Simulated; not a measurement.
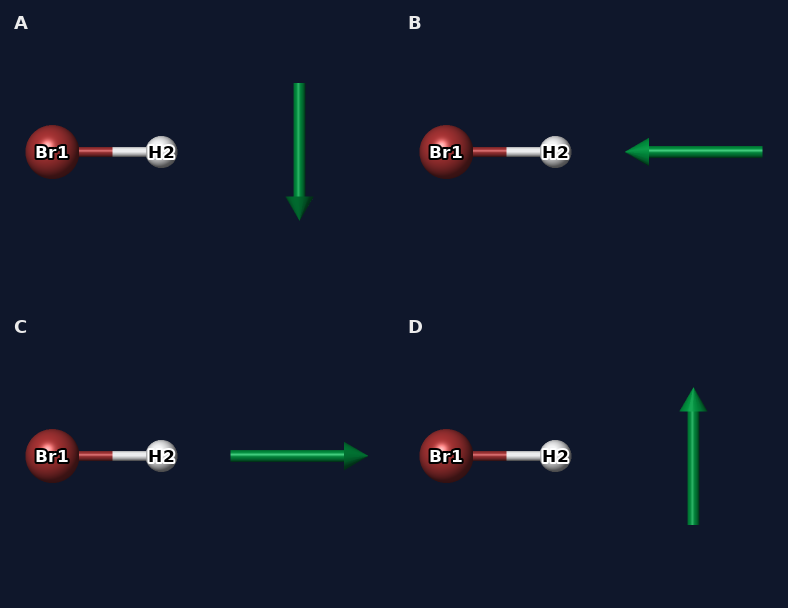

The same molecule four times, each with an arrow. Computed geometry: PBE0-D4/def2-TZVP optimisation. Method: RKS PBE0-D4/def2-TZVP.

Which arrow points along the dipole moment, from the negative to the positive end?

Answer. C. The dipole moment is 0.95 D; it points from the side of Br1 to the side of H2 (the outermost atoms at the two ends).

Timing: the PBE0-D4/def2-TZVP vibrational analysis behind this (2 atoms in its input) took 1.9 s (wall time) on 2 threads of Intel Xeon 6975P-C. The host was shared with other jobs. The program was a development build.
